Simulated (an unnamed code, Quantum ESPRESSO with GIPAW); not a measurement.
# SF6: NMR parameters from first principles

The task is to compute the NMR parameters of SF6 site by site.

Program: Quantum ESPRESSO with GIPAW 8.0dev (patched build). Level of theory: DFT, PBEsol, plane-wave PAW (pslibrary 1.0.0 recipes), scalar-relativistic, GIPAW; a patched development version of the program. Results are calculated unless marked as measured.

### Step 1. The starting structure

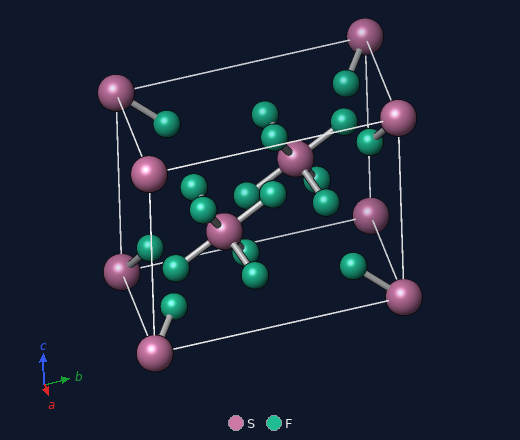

The cell as given, slightly off an axis (sulfur pink, fluorine teal). Bonds to atoms that aren't drawn are left out. Some periodic images of atoms are drawn too.

The cell is an entry of the Crystallography Open Database; it need not be the form that is stable at ambient conditions.

This structure had its atoms relaxed beforehand (DFT, PBEsol, plane-wave PAW (pslibrary 1.0.0 recipes), Quantum ESPRESSO with GIPAW), starting from the database entry, since shieldings follow bond lengths closely.

### Step 2. The SCF step

GIPAW is a response on top of the ground state, so the wavefunctions come first. Their errors pass straight into the induced current, hence the tight threshold. No empty states are asked for: the response is solved without them. The mesh has a spacing of 0.46 Å⁻¹ at most. The PAW files were made with ld1.x from the pslibrary 1.0.0 recipes, with GIPAW reconstruction switched on (the recipe of F slightly mended, as the packaged one fails to give a sound file).

scf.in reads:

```
&control
  calculation = 'scf'
  prefix = 'x'
  outdir = './tmp/'
  pseudo_dir = './'
/
&system
  ibrav = 0
  nat = 21
  ntyp = 2
  ecutwfc = 55
  ecutrho = 330
  nbnd = 72
/
&electrons
  conv_thr = 1.0d-10
  mixing_beta = 0.7
  electron_maxstep = 100
/
ATOMIC_SPECIES
  S 32.060 S.pbesol-n-kjpaw_psl.1.0.0-gipaw.UPF
  F 18.998 F.pbesol-n-kjpaw_psl.1.0.0-gipaw.UPF
CELL_PARAMETERS angstrom
  8.01000000 0.00000000 0.00000000
  -4.00500000 6.93686348 0.00000000
  0.00000000 0.00000000 4.83000000
ATOMIC_POSITIONS crystal
  S -0.00000000 -0.00000000 0.00000000
  S 0.66666667 0.33333333 0.42530104
  S 0.33333333 0.66666667 0.57469896
  F 0.90662316 0.81324631 0.18983965
  F 0.18675369 0.09337684 0.18983965
  F 0.90662316 0.09337684 0.18983965
  F 0.81324631 0.90662316 0.81016035
  F 0.09337684 0.18675369 0.81016035
  F 0.09337684 0.90662316 0.81016035
  F 0.23991767 0.47983533 0.38461746
  F 0.52016467 0.76008233 0.38461746
  F 0.23991767 0.76008233 0.38461746
  F 0.47983533 0.23991767 0.61538254
  F 0.76008233 0.52016467 0.61538254
  F 0.76008233 0.23991767 0.61538254
  F 0.57325107 0.14650214 0.23523369
  F 0.85349786 0.42674893 0.23523369
  F 0.57325107 0.42674893 0.23523369
  F 0.14650214 0.57325107 0.76476631
  F 0.42674893 0.85349786 0.76476631
  F 0.42674893 0.57325107 0.76476631
K_POINTS automatic
  2 2 3 0 0 0
```

Started as:

```console
mpirun -np 4 pw.x -nk 4 -in scf.in > scf.out
```

The log of the run:

```text
using ibrav=0 with symmetry is DISCOURAGED, use correct ibrav instead

     bravais-lattice index     =            0
     lattice parameter (alat)  =      15.1367  a.u.
     unit-cell volume          =    1811.0873 (a.u.)^3
     number of atoms/cell      =           21
     number of atomic types    =            2
     number of electrons       =       144.00
     number of Kohn-Sham states=           72
     kinetic-energy cutoff     =      55.0000  Ry
     charge density cutoff     =     330.0000  Ry
     scf convergence threshold =      1.0E-10
     mixing beta               =       0.7000
     number of iterations used =            8  plain     mixing
     Exchange-correlation= SLA-PW-PSX-PSC
                           (   1   4  10   8   0   0   0)
[...]
S                 6.00    32.06000     S ( 1.00)
     F                 7.00    18.99800     F ( 1.00)

     12 Sym. Ops., with inversion, found
[...]
number of k points=     4
[...]
Dense  grid:   183413 G-vectors     FFT dimensions: (  90,  90,  54)

     Smooth grid:    99841 G-vectors     FFT dimensions: (  72,  72,  45)

     Check: negative core charge=   -0.000003

     Initial potential from superposition of free atoms

     starting charge     143.9999, renormalised to     144.0000
     Starting wfcs are   84 randomized atomic wfcs

     Self-consistent Calculation

     iteration #  1     ecut=    55.00 Ry     beta= 0.70
     Davidson diagonalization with overlap
     ethr =  1.00E-02,  avg # of iterations =  2.0

     total energy              =   -1251.04430567 Ry
     estimated scf accuracy    <       3.29985357 Ry

     iteration #  2     ecut=    55.00 Ry     beta= 0.70
     Davidson diagonalization with overlap
     ethr =  2.29E-03,  avg # of iterations =  3.0

     total energy              =   -1252.19876029 Ry
     estimated scf accuracy    <       3.33354182 Ry

     iteration #  3     ecut=    55.00 Ry     beta= 0.70
     Davidson diagonalization with overlap
     ethr =  2.29E-03,  avg # of iterations =  3.0

     total energy              =   -1252.64937540 Ry
     estimated scf accuracy    <       0.10059145 Ry

[...]
total energy              =   -1252.74057986 Ry
[...]
iteration # 14     ecut=    55.00 Ry     beta= 0.70
     Davidson diagonalization with overlap
     ethr =  6.70E-12,  avg # of iterations =  2.2

     total energy              =   -1252.74057986 Ry
     estimated scf accuracy    <          2.3E-09 Ry

     iteration # 15     ecut=    55.00 Ry     beta= 0.70
     Davidson diagonalization with overlap
     ethr =  1.57E-12,  avg # of iterations =  4.0

     End of self-consistent calculation
     [one-electron energies left out]

!    total energy              =   -1252.74057986 Ry
     total all-electron energy =     -5976.861292 Ry
     estimated scf accuracy    <          5.0E-12 Ry

     The total energy is the sum of the following terms:
     one-electron contribution =    -604.78469871 Ry
     hartree contribution      =     378.31253413 Ry
     xc contribution           =    -185.63898763 Ry
     ewald contribution        =    -513.34179860 Ry
     one-center paw contrib.   =    -327.28762905 Ry

     convergence has been achieved in  15 iterations
[...]
JOB DONE.
```

Elapsed: 45 s, on 4 MPI ranks of Arm Neoverse V2, shared host; peak memory 1.4 GiB.

It converged in 15 cycles to an estimated accuracy of 5e-12 Ry, on 4 irreducible k-points.

### Step 3. Magnetic response

A uniform field breaks periodicity, so gipaw.x applies it as a wave of small q and takes the limit. It solves for the first-order states, builds the induced current and gets the field at each nucleus by Biot–Savart; the PAW spheres add what the smooth waves miss near the nuclei. pawproj makes the reconstruction use the PAW data sets' own projectors.

nmr.in reads:

```
&inputgipaw
  job = 'nmr'
  prefix = 'x'
  tmp_dir = './tmp/'
  restart_mode = 'from_scratch'
  verbosity = 'low'
  q_gipaw = 0.01
  spline_ps = .true.
  conv_threshold = 1.0d-11
  use_nmr_macroscopic_shape = .false.
  pawproj(1) = .true.
  pawproj(2) = .true.
/
```

Started as:

```console
mpirun -np 4 gipaw.x -in nmr.in > nmr.out
```

The log of the run:

```text
[banner, memory and clock lines left out]
[a note of our patched build left out]

     Parallelizing q-star over 1 images

     IMPORTANT: XC functional enforced from input :
     Exchange-correlation= PBESOL
                           (   1   4  10   8   0   0   0)
     Any further DFT definition will be discarded
     Please, verify this is what you really want

     Check: negative core charge=   -0.000003
[...]
WARNING: some symmetry operations do not permute x, y and z, so the susceptibility and the shape term are
     wrong: all shieldings move alike (in wurtzite BN nosym gave 13 and 6 ppm more at 3 and 6 points an axis).
     Run pw.x with nosym, and raise the mesh until the susceptibility stays

     alpha_pv=     50.7436 eV

     spline_ps is .false., expect some extrapolation errors

     q-space interpolation up to    66.00 Rydberg

     GIPAW job: nmr
     NMR macroscopic correction: no
[...]
Computing the magnetic susceptibility     isolve=0    ethr=  0.1000E-10
     Starting from scratch
     k-point #    1 of     4      pool #  1    cpu time:       1.2
[...]
End of magnetic susceptibility calculation

     f-sum rule (1st term):
          -121.2327          0.0000          0.0000
             0.0000       -121.2327          0.0000
             0.0000         -0.0000       -121.2401

     f-sum rule (2nd term):
            -6.9362         -0.0000          0.0000
            -0.0000         -6.9362         -0.0000
             0.0000         -0.0000         -6.9300

     f-sum rule (should be  -128.1221):
          -128.1689          0.0000          0.0000
             0.0000       -128.1689         -0.0000
             0.0000         -0.0000       -128.1701

[... susceptibilities left out ...]
     Contributions to the NMR chemical shifts: -------------------------------

     Macroscopic shape contribution in ppm:                    0.00
             0.0000          0.0000          0.0000
             0.0000          0.0000          0.0000
             0.0000          0.0000          0.0000

     Core contribution in ppm:

     Atom  1  S   pos: (  0.000000  0.000000  0.000000)  core sigma:         978.84
     Atom  2  S   pos: (  0.500000  0.288675  0.256455)  core sigma:         978.84
     Atom  3  S   pos: ( -0.000000  0.577350  0.346541)  core sigma:         978.84
     Atom  4  F   pos: (  0.500000  0.704292  0.114473)  core sigma:         305.83
     Atom  5  F   pos: (  0.140065  0.080867  0.114473)  core sigma:         305.83
     Atom  6  F   pos: (  0.859935  0.080867  0.114473)  core sigma:         305.83
     Atom  7  F   pos: (  0.359935  0.785159  0.488524)  core sigma:         305.83
     Atom  8  F   pos: ( -0.000000  0.161733  0.488524)  core sigma:         305.83
     Atom  9  F   pos: ( -0.359935  0.785159  0.488524)  core sigma:         305.83
     Atom 10  F   pos: (  0.000000  0.415550  0.231923)  core sigma:         305.83
     Atom 11  F   pos: (  0.140124  0.658251  0.231923)  core sigma:         305.83
     Atom 12  F   pos: ( -0.140123  0.658251  0.231923)  core sigma:         305.83
     Atom 13  F   pos: (  0.359876  0.207775  0.371073)  core sigma:         305.83
[...]
Atom 20  F   pos: (  0.000000  0.739151  0.461151)  core sigma:         305.83
     Atom 21  F   pos: (  0.140123  0.496450  0.461151)  core sigma:         305.83

     Bare contribution in ppm:

     Atom  1  S   pos: (  0.000000  0.000000  0.000000)  bare sigma:         -51.74
[...]
Atom  2  S   pos: (  0.500000  0.288675  0.256455)  bare sigma:         -51.82
[...]
Atom  3  S   pos: ( -0.000000  0.577350  0.346541)  bare sigma:         -51.82
[...]
Atom  4  F   pos: (  0.500000  0.704292  0.114473)  bare sigma:          42.23
[...]
Atom  5  F   pos: (  0.140065  0.080867  0.114473)  bare sigma:          42.23
[...]
Atom  6  F   pos: (  0.859935  0.080867  0.114473)  bare sigma:          42.23
[...]
Atom  7  F   pos: (  0.359935  0.785159  0.488524)  bare sigma:          42.23
[...]
Atom  8  F   pos: ( -0.000000  0.161733  0.488524)  bare sigma:          42.23
[...]
Atom  9  F   pos: ( -0.359935  0.785159  0.488524)  bare sigma:          42.23
[...]
Atom 10  F   pos: (  0.000000  0.415550  0.231923)  bare sigma:          41.82
[...]
Atom 11  F   pos: (  0.140124  0.658251  0.231923)  bare sigma:          41.82
[...]
Atom 12  F   pos: ( -0.140123  0.658251  0.231923)  bare sigma:          41.82
[...]
Atom 13  F   pos: (  0.359876  0.207775  0.371073)  bare sigma:          41.82
[...]
Atom 20  F   pos: (  0.000000  0.739151  0.461151)  bare sigma:          41.78
[...]
Atom 21  F   pos: (  0.140123  0.496450  0.461151)  bare sigma:          41.78
[...]
Diamagnetic contribution in ppm:

     Atom  1  S   pos: (  0.000000  0.000000  0.000000)  dia sigma:          -4.44
[...]
Atom  2  S   pos: (  0.500000  0.288675  0.256455)  dia sigma:          -4.44
[...]
Atom  6  F   pos: (  0.859935  0.080867  0.114473)  para_oo sigma:          -4.04
[...]
Atom  7  F   pos: (  0.359935  0.785159  0.488524)  para_oo sigma:          -4.04
[...]
Atom  8  F   pos: ( -0.000000  0.161733  0.488524)  para_oo sigma:          -4.04
[...]
Atom  9  F   pos: ( -0.359935  0.785159  0.488524)  para_oo sigma:          -4.04
[...]
Atom 10  F   pos: (  0.000000  0.415550  0.231923)  para_oo sigma:          -4.03
[...]
Atom 11  F   pos: (  0.140124  0.658251  0.231923)  para_oo sigma:          -4.03
[...]
Atom 12  F   pos: ( -0.140123  0.658251  0.231923)  para_oo sigma:          -4.03
[...]
Atom 13  F   pos: (  0.359876  0.207775  0.371073)  para_oo sigma:          -4.03
[...]
Atom 20  F   pos: (  0.000000  0.739151  0.461151)  para_oo sigma:          -4.03
[...]
Atom 21  F   pos: (  0.140123  0.496450  0.461151)  para_oo sigma:          -4.03
[...]
Paramagnetic US L_R Q_R contribution in ppm:

     Atom  1  S   pos: (  0.000000  0.000000  0.000000)  para_lq sigma:          27.98
[...]
Atom  2  S   pos: (  0.500000  0.288675  0.256455)  para_lq sigma:          27.86
[...]
Atom  3  S   pos: ( -0.000000  0.577350  0.346541)  para_lq sigma:          27.86
[...]
Atom  4  F   pos: (  0.500000  0.704292  0.114473)  para_lq sigma:        -347.49
[...]
Atom  5  F   pos: (  0.140065  0.080867  0.114473)  para_lq sigma:        -347.49
[...]
Atom  6  F   pos: (  0.859935  0.080867  0.114473)  para_lq sigma:        -347.49
[...]
Atom  7  F   pos: (  0.359935  0.785159  0.488524)  para_lq sigma:        -347.49
[...]
Atom  8  F   pos: ( -0.000000  0.161733  0.488524)  para_lq sigma:        -347.49
[...]
Atom  9  F   pos: ( -0.359935  0.785159  0.488524)  para_lq sigma:        -347.49
[...]
Atom 10  F   pos: (  0.000000  0.415550  0.231923)  para_lq sigma:        -348.00
[...]
Atom 11  F   pos: (  0.140124  0.658251  0.231923)  para_lq sigma:        -348.00
[...]
Atom 12  F   pos: ( -0.140123  0.658251  0.231923)  para_lq sigma:        -348.00
[...]
Atom 13  F   pos: (  0.359876  0.207775  0.371073)  para_lq sigma:        -348.00
[...]
Atom 20  F   pos: (  0.000000  0.739151  0.461151)  para_lq sigma:        -347.97
[...]
Atom 21  F   pos: (  0.140123  0.496450  0.461151)  para_lq sigma:        -347.97
[...]
Total NMR chemical shifts in ppm: ---------------------------------------
     (adopting the Simpson convention for anisotropy and asymmetry)-----------

     Atom  1  S   pos: (  0.000000  0.000000  0.000000)  Total sigma:         209.54
           209.4625          0.0000          0.0000
            -0.0000        209.4625         -0.0000
             0.0000         -0.0000        209.6983

     S       1    anisotropy:      0.24    eta:    0.0000
[...]
Atom  2  S   pos: (  0.500000  0.288675  0.256455)  Total sigma:         208.04
           208.3267          0.0000         -0.0000
             0.0000        208.3267          0.0000
             0.0000          0.0000        207.4803

     S       2    anisotropy:     -0.85    eta:    0.0000
[...]
Atom  3  S   pos: ( -0.000000  0.577350  0.346541)  Total sigma:         208.04
[... its tensor is left out ...]
     Atom  4  F   pos: (  0.500000  0.704292  0.114473)  Total sigma:          21.85
          -125.8250         -0.0000          0.0000
            -0.0000        169.6496       -208.6962
             0.0000       -208.1935         21.7289

     F       4    anisotropy:    442.52    eta:    0.0011
[...]
Atom  5  F   pos: (  0.140065  0.080867  0.114473)  Total sigma:          21.85
[... its tensor is left out ...]
     Atom  6  F   pos: (  0.859935  0.080867  0.114473)  Total sigma:          21.85
[... its tensor is left out ...]
     Atom  7  F   pos: (  0.359935  0.785159  0.488524)  Total sigma:          21.85
[... its tensor is left out ...]
     Atom  8  F   pos: ( -0.000000  0.161733  0.488524)  Total sigma:          21.85
[... its tensor is left out ...]
     Atom  9  F   pos: ( -0.359935  0.785159  0.488524)  Total sigma:          21.85
[... its tensor is left out ...]
     Atom 10  F   pos: (  0.000000  0.415550  0.231923)  Total sigma:          19.73
          -127.7887         -0.0000         -0.0000
            -0.0000        167.2849        207.6132
            -0.0000        207.9633         19.6798

     F      10    anisotropy:    441.39    eta:    0.0026
[...]
Atom 11  F   pos: (  0.140124  0.658251  0.231923)  Total sigma:          19.73
[... its tensor is left out ...]
     Atom 12  F   pos: ( -0.140123  0.658251  0.231923)  Total sigma:          19.73
[... its tensor is left out ...]
     Atom 13  F   pos: (  0.359876  0.207775  0.371073)  Total sigma:          19.73
[... its tensor is left out ...]
     Atom 14  F   pos: (  0.500000  0.450476  0.371073)  Total sigma:          19.73
[... its tensor is left out ...]
     Atom 15  F   pos: (  0.640123  0.207775  0.371073)  Total sigma:          19.73
[... its tensor is left out ...]
     Atom 16  F   pos: (  0.500000  0.126875  0.141845)  Total sigma:          19.49
          -127.7486          0.0000          0.0000
             0.0000        166.9566        206.8802
             0.0000        206.5553         19.2533

     F      16    anisotropy:    439.70    eta:    0.0046
[...]
Atom 17  F   pos: (  0.640123  0.369575  0.141845)  Total sigma:          19.49
[... its tensor is left out ...]
     Atom 18  F   pos: (  0.359877  0.369575  0.141845)  Total sigma:          19.49
[... its tensor is left out ...]
     Atom 19  F   pos: ( -0.140123  0.496450  0.461151)  Total sigma:          19.49
[... its tensor is left out ...]
     Atom 20  F   pos: (  0.000000  0.739151  0.461151)  Total sigma:          19.49
[... its tensor is left out ...]
     Atom 21  F   pos: (  0.140123  0.496450  0.461151)  Total sigma:          19.49
[... its tensor is left out ...]
```

Wall time 8.2 min (4 MPI ranks); peak memory 0.95 GiB.

The f-sum rule is met to 0.048 of 128.1 (0.04 %). Converged shieldings require that this miss be small, but a small miss does not prove them. gipaw.x warns that with these symmetry operations the susceptibility and the shape term are unreliable; the other terms are not touched.

From the symmetric part of each tensor, with principal values σ11 ≤ σ22 ≤ σ33: σ_iso is their mean, the span is σ33 − σ11 and the skew 3(σ_iso − σ22)/span. (gipaw.x prints an anisotropy in another convention.)

```tsv
site	atom no.	atoms in cell	σ_iso (ppm)	span (ppm)	skew
S(1)	1	1	209.5	0.2	-
S(2)	2	2	208.0	0.8	-1.00
F(1)	4	6	21.9	442.7	1.00
F(2)	10	6	19.7	441.8	1.00
F(3)	16	6	19.5	440.4	0.99
```

The macroscopic shape term is switched off. For a spherical sample the valence susceptibility of this run would add about 6 ppm to every site, a rough estimate, since the susceptibility converges slowly and lacks part of the PAW terms, above all in hexagonal and trigonal cells. Differences within the crystal don't depend on it, but shieldings of different compounds can't be compared to better than a few ppm without it.

An axis of order three or more runs through S(1) and S(2), so two principal values coincide and the skew is ±1. In this run the largest span is that of F(1) (site symmetry m), with principal values -125.8, -125.5 and 316.9 ppm. On F(1) the most shielded direction lies along its short bond to S: a field along the bond can't mix the bonding orbital with those across it, so the paramagnetic term is smallest there. On F(2) the most shielded direction lies along its short bond to S: a field along the bond can't mix the bonding orbital with those across it, so the paramagnetic term is smallest there.

How the isotropic values are made up (ppm). The core part is that of the free atom's core; bare is the current of the smooth valence states; the last two are what the PAW spheres add to the diamagnetic and the paramagnetic current:

```tsv
site	core	bare	reconstruction, dia	reconstruction, para
S(1)	978.8	-51.7	-4.4	-713.1
S(2)	978.8	-51.8	-4.4	-714.5
F(1)	305.8	42.2	42.6	-368.8
F(2)	305.8	41.8	42.6	-370.5
F(3)	305.8	41.8	42.6	-370.7
```

(Continued in part 2 of 2.)

[Banner, clock, file and message-heading lines were taken out of the pw.x and gipaw.x logs.]

[Logs are printed without paths, hosts, clocks, repeated set-up lines and the standing remarks that a program may print on its own settings, such as how far it seeks lower states.]

[Hosts, paths, dates, database ids (printed as entryN), source tags and the programs' standing remarks are cut or masked in the printed files.]

[Where no reference line passes its bar on scatter, no shift is given, so a measured shift of this compound may stand uncompared.]
